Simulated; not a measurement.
Run report: LiS₂, single-point calculation

System: LiS₂ (C2/c, 6 atoms in the cell).
Method: DFT PBE, scalar-relativistic, plane waves, PAW, no spin polarisation.

The structure was made by swapping elements on the sites of another compound; it need not be a known phase. It belongs to a series of runs on one base structure; here: the structure that the rattled 2H molybdenite type (P6_3/mmc, No. 194) fell into.

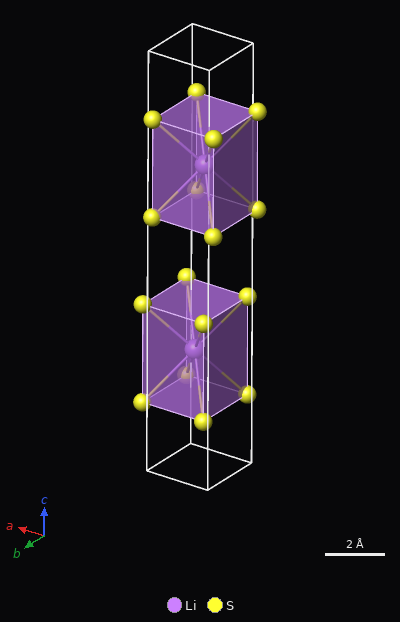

The input geometry (polyhedral view of the cell of the calculation, seen at an oblique angle; polyhedra are completed across the faces of the cell).

### Summary

```json
{"quantity": "outcome", "value": "converged"}
{"quantity": "space group (tolerance 0.01 Å)", "value": "C2/c (15)"}
{"quantity": "electrons treated", "value": "30"}
{"quantity": "free energy", "value": "−4019.3490 eV"}
{"quantity": "Fermi energy", "value": "5.053 eV"}
{"quantity": "gap on the k-point mesh", "value": "none (metallic)"}
{"quantity": "pressure", "value": "0.67 GPa"}
{"quantity": "largest force (length of the vector)", "value": "0.075 eV/Å"}
{"quantity": "hardware", "value": "1 thread of Arm Neoverse V1, 24 GiB of memory available, shared host"}
{"quantity": "wall time", "value": "2.8 s"}
{"quantity": "peak memory", "value": "0.33 GiB"}
```

### Input file
```yaml
crystal:
  lattice:
    - [1.8266466109, -1.8251609473, 0.0]
    - [1.8266466109, 1.8251609473, 0.0]
    - [-0.1070024602, 0.0, 16.1485452066]
  atoms:
    - { symbol: Li, position: [0.7713170169, 0.2286829831, 0.25] }
    - { symbol: Li, position: [0.2286829831, 0.7713170169, 0.75] }
    - { symbol: S, position: [0.7323778158, 0.2677806751, 0.6334601936] }
    - { symbol: S, position: [0.2677806751, 0.7323778158, 0.1334601936] }
    - { symbol: S, position: [0.7322193249, 0.2676221842, 0.8665398064] }
    - { symbol: S, position: [0.2676221842, 0.7322193249, 0.3665398064] }
basis:
  ecutwfc: 420
kpoints:
  mp_grid: { grid: [8, 8, 1] }
hamiltonian:
  xc: pbe
scf:
  occupations: { method: gaussian, width: 0.1 }
  lower_state_search: "off"
output:
  forces: true
  stress: true
  eigenvalues: true
```

Launched with:
```bash
dft run input.yaml --threads 1 --pin off --max-ram 2560MiB --backend cpu --events-out ev --progress --plain --runs-dir out
```

### Log
```
Engine: dft, aarch64-unknown-linux-gnu
Pseudopotentials: kind: paw
Pseudopotential: Li, paw, valence charge 3, recommended cutoff 420 eV (normal), Li.paw
Pseudopotential: S, paw, valence charge 6, recommended cutoff 420 eV (normal), S.paw
Functional definition: PBE
  parameter kappa = 0.804
  parameter beta = 0.06672455060314922
  exchange = pbe_x(kappa = kappa, mu = beta*pi^2/3)
  correlation = pbe_c(beta = beta)
Crystal: 6 atoms, lattice volume = 107.676 Å³
Basis set: ecut = 420 eV, 2127 PW (Γ), exchange–correlation on 36×36×216 points (8 copies of the dense FFT grid, shifted against one another)
Bands: 21, of which v1, the nominal top of the filled ones, is band 15 counted from 1 (14 counted from 0)
Symmetry: 4 space group operations
Space group: C2/c (ITA 15), of the structure as read, at distance tolerance 4.8e-5 Å
k-points: 21 of 64
Non-local potential: Li, projectors of the file, l = 0: 3, l = 1: 2, l = 2: 1
Non-local potential: S, projectors of the file, l = 0: 2, l = 1: 2, l = 2: 2
PAW form: soft (Blöchl's): semilocal exchange-correlation on the pseudo side does not see the compensation charge
PAW one-centre angular grid: Li, 110 points (default); XC on 64 Gauss nodes
PAW one-centre angular grid: S, 110 points (default); XC on 64 Gauss nodes
Initial density: superposition of atomic densities (neutral atoms: chi_scale 0, normalization atom), corrected by the library's trained network
Initial wavefunctions: pseudopotential atomic-orbital guess
Functional: x = pbe(κ = 0.804, μ = 0.2195149727645171), c = pbe(β = 0.06672455060314922)
SCF iter   1: F=—  HF=-4019.352231 eV  |F-HF|=—  |Δ(HF+E_count)|=         —  Δρ=2.88e-3  dr2=1.11e-2  ethr=1.77e-3  ⟨swp⟩=8.3  Hψ=2514  notcnv=0
preconditioner: auto → LDOS  [insulator: Δε(μ)=0.210 eV  Ē_g=9.830 eV  σ=0.100 eV  W_gap=0.75  n_scr=10 (ndim 8)  ℏωp=18.2 eV  f_vac=0.108  D(μ)=1.48/eV (n_scr^D=8)  ε∞_Penn≈4.4  β→1.0]
SCF iter   2: F=—  HF=-4019.352156 eV  |F-HF|=—  |Δ(HF+E_count)|=   7.42e-5  Δρ=1.66e-3  dr2=1.43e-2  ethr=3.69e-5  ⟨swp⟩=2.0  Hψ=888  notcnv=0
SCF iter   3: F=—  HF=-4019.349463 eV  |F-HF|=—  |Δ(HF+E_count)|=   2.69e-3  Δρ=7.12e-4  dr2=2.43e-3  ethr=3.69e-5  ⟨swp⟩=2.0  Hψ=598  notcnv=0
SCF iter   4: F=—  HF=-4019.348938 eV  |F-HF|=—  |Δ(HF+E_count)|=   5.25e-4  Δρ=1.24e-4  dr2=8.26e-5  ethr=8.09e-6  ⟨swp⟩=2.0  Hψ=578  notcnv=0
SCF iter   5: F=—  HF=-4019.349011 eV  |F-HF|=—  |Δ(HF+E_count)|=   7.32e-5  Δρ=1.92e-5  dr2=9.38e-7  ethr=2.75e-7  ⟨swp⟩=2.0  Hψ=622  notcnv=0
SCF iter   6: F=-4019.349011 eV  HF=-4019.349011 eV  |F-HF|=5.51e-9  |Δ(HF+E_count)|=   1.93e-7  Δρ=3.56e-6  dr2=2.03e-8  ethr=3.33e-10  ⟨swp⟩=8.8  Hψ=2341  notcnv=0
SCF 1 converged in 6 iterations: F = -4019.349011 eV  dr2 = 2.03e-8
  greatest PAW one-centre occupation: 1.000 electrons in one spin orbital (limit 2), on the Li atom at site 1 (counted from 0), in its partial waves of l = 0
```

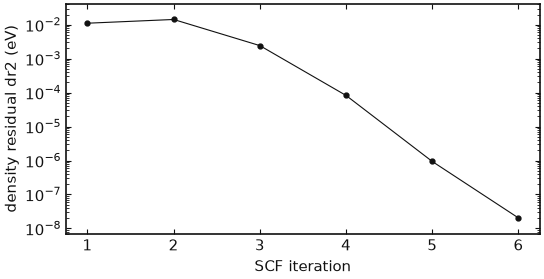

Convergence of the self-consistent field: density residual dr2 against the SCF iteration. The residual falls almost steadily, with no more than small rises.

```
SCF converged after 6 iterations
Free energy (F): -4019.349011 eV
Harris-Foulkes:  -4019.349011 eV  (|F-HF|=5.51e-9)
Internal energy: -4019.340609 eV  (E = F + TS)
E sigma→0 (E₀):  -4019.344810 eV
Entropy (-TS):   -0.008402 eV (-1.400 meV/atom)
Fermi energy:    5.052964 eV
--- Per-component energies (eV) ---
  E_band       = -200.720823
  E_kinetic    = 464.810413
  E_local      = -989.959310  (includes V_loc(G=0)·N_el)
  E_nonlocal   = 50.788521
  E_hartree    = 347.218727
  E_xc         = -408.513080
  E_vxc        = -375.614898  (∫ρ·V_xc dr)
  E_paw        = -2442.782092  (= ΣΔE_a)
  E_vpaw       = -45.185583  (= ΣTr[D̂ρ^β])
  E_aug_tail   = 0.000036  (compensation charges beyond the density's cutoff)
  E_ewald      = -1040.903824
  E_smearing   = -0.008402  (= −TS)
  E_closure    = -0.000000  (closes the sum)
  Σ components = -4019.349011   (vs F -4019.349011, Δ=0.00e0)
--- Forces (eV/Å), atoms counted from 1 ---
  atom   1  Li    -0.00000000     0.00843492    -0.00000000
  atom   2  Li     0.00000000    -0.00843492     0.00000000
  atom   3  S     -0.00039976     0.00383524    -0.07508523
  atom   4  S     -0.00039976    -0.00383524    -0.07508523
  atom   5  S      0.00039976     0.00383524     0.07508523
  atom   6  S      0.00039976    -0.00383524     0.07508523
  max |Σ_I F_I| component: 1.08e-19 eV/Å
--- Stress (GPa, compression-positive) ---
        0.553169      -0.000000       0.005344
       -0.000000       0.578380      -0.000000
        0.005343      -0.000000       0.883996
  P = ⅓ Tr σ = 0.6718 GPa (6.718 kbar)
--- Band table (eV; the first three rows and the last of 21) ---
  k-point 0: bands = ["-41.3045", "-41.3045", "-10.5671", "-10.5417", "-10.4549", "-10.4277", "-0.5320", "-0.2506", "0.5153", "0.9340", "7.2678", "7.2733", "7.2769", "7.2823", "7.4071", "7.4124", "7.4168", "7.4221", "8.1661", "9.7971", "10.5041"]
  k-point 1: bands = ["-41.2988", "-41.2988", "-10.2935", "-10.2686", "-10.1742", "-10.1475", "-0.3022", "-0.0317", "0.7822", "1.1882", "5.1574", "5.1724", "5.2986", "5.3105", "7.4576", "7.4662", "7.5899", "7.5992", "8.4075", "9.9631", "10.8244"]
  k-point 2: bands = ["-41.2851", "-41.2851", "-9.5120", "-9.4891", "-9.3703", "-9.3455", "0.3356", "0.5710", "1.5278", "1.8098", "1.8837", "1.9040", "2.0243", "2.0925", "7.9600", "7.9674", "8.0719", "8.0797", "9.0624", "10.3588", "11.7112"]
  k-point 20: bands = ["-41.2304", "-41.2304", "-4.7243", "-4.7241", "-4.5610", "-4.5608", "0.0105", "0.0210", "0.0279", "0.0379", "0.2708", "0.2811", "0.2909", "0.3007", "4.4627", "4.4648", "5.3236", "5.3262", "8.1728", "8.1735", "8.5442"]
```

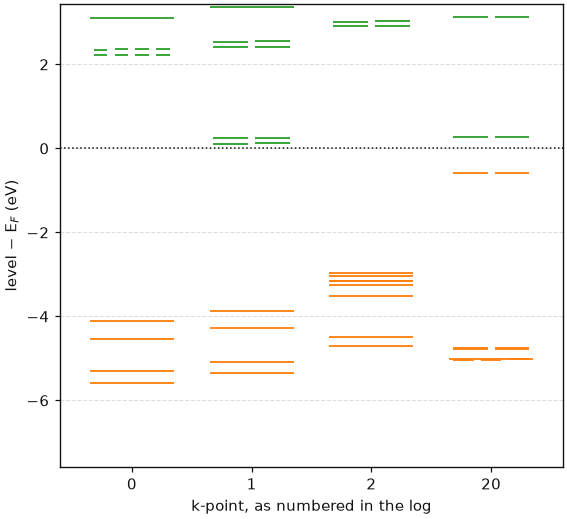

Kohn–Sham levels near the Fermi level (dotted) at the few k-points that the log prints; levels within 0.02 eV of each other stand side by side. The system is metallic on the full mesh.
